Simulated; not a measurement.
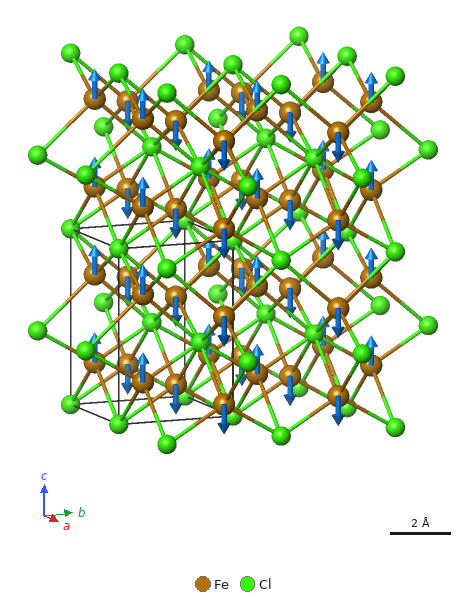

This is a relaxation of crystalline Fe₂Cl (built on the tetragonal zirconia_137 type) (coarse preliminary run). The starting structure is drawn; blue arrows show the displacements (the part carried along by the change of the cell is left out), 5 times their true length.

A ball-and-stick model of the cell of the calculation, repeated 2 × 2 × 2 with one cell outlined, seen slightly off an axis.

Case: anti-tetragonal zirconia type (P4_2/nmc, No. 137).

Method: DFT PBE, scalar-relativistic, plane waves, PAW. (plane-wave cutoff 420 eV; k-point mesh 4 × 4 × 4; occupations gaussian; smearing width 0.1 eV; collinear spin; cell and atoms relaxed; force threshold 0.04 eV/Å; at most 70 steps)

What happened in the run?

Answer. The largest moves relative to the cell, 0.20 Å, are those of Fe atoms. Cl stays in place. The volume changes by −13.3 %, with a = b 4.136 → 4.103 Å (−0.8 %), c 5.954 → 5.243 Å (−11.9 %). Among the contacts that change: Fe–Fe 2.977 → 2.622 Å, Cl–Fe 2.395 → 2.224 Å, Cl–Fe 2.721 → 2.705 Å. Bond angles that change, for instance: Cl–Fe–Cl 119.4° → 134.5°, Cl–Fe–Cl 109.1° → 104.6°. The space group stays P4_2/nmc (No. 137). After 5 accepted moves (6 points after the start) the energy has fallen by 93.5 meV per atom. Largest force component: 0.27 eV/Å at the start, 0.039 eV/Å at the end. The pressure goes from −6.58 to 0.26 GPa. The SCF was repeated once at an unchanged geometry on a basis and grid sized afresh for the cell, which shifted the energy by 0.8 meV per atom at most.

Limits of the set-up: the k-point mesh may be coarse for a cell with partly filled bands.

Run time: the PBE cell relaxation behind this (6 atoms in its input) took 1.8 min of wall time on one thread of Arm Neoverse V1, with a peak memory of 0.47 GiB. Launch command: `dft run input.yaml --threads 1 --pin off --max-ram 2560MiB --backend cpu --events-out ev --progress --plain --runs-dir out`. The host was shared, and the program was a development build.
